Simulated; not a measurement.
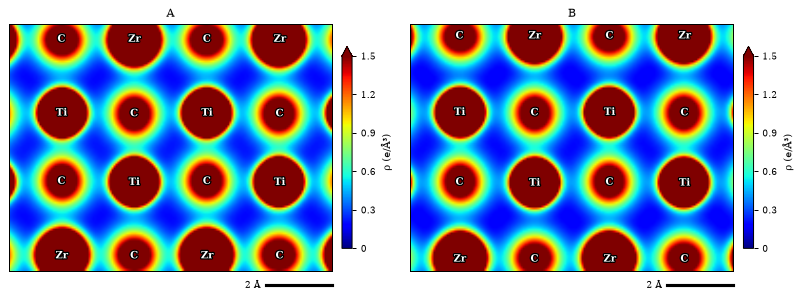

ZrTi$_{2}$C$_{3}$. The valence electron density of two cells that differ in size, on the (001) plane of each (indices in the axes of the calculation cell), at one length scale and on one colour scale; one has 10.6 and the other 11.6 Å³ an atom.

Space group I4/mmm; a structure generated by program, which may or may not match a known phase; computed without spin polarisation.

Method: DFT PBE, scalar-relativistic, plane waves, PAW.

The density is the valence pseudo-density of a PAW calculation; it isn't the true density close to the nuclei.

**Which panel shows the smaller cell, and what does the compression change?**

Panel A is the smaller cell, by 9 % in volume. From the larger cell to the smaller, the shortest Ti–C contact goes from 2.12 to 2.07 Å, and the density at its midpoint from 0.58 to 0.62 e/Å³; Zr–C goes from 2.27 to 2.20 Å, and the density at its midpoint from 0.53 to 0.61 e/Å³; the pressure goes from −6 to 16 GPa.

Cost: of two timed runs behind this (PBE fixed-volume relaxation; inputs of 6 atoms), the shorter needed 22 s of wall time and the longer 31 s, on 4 threads of Intel Xeon 6975P-C (Granite Rapids). The hosts were shared with other jobs. The program was a development build.
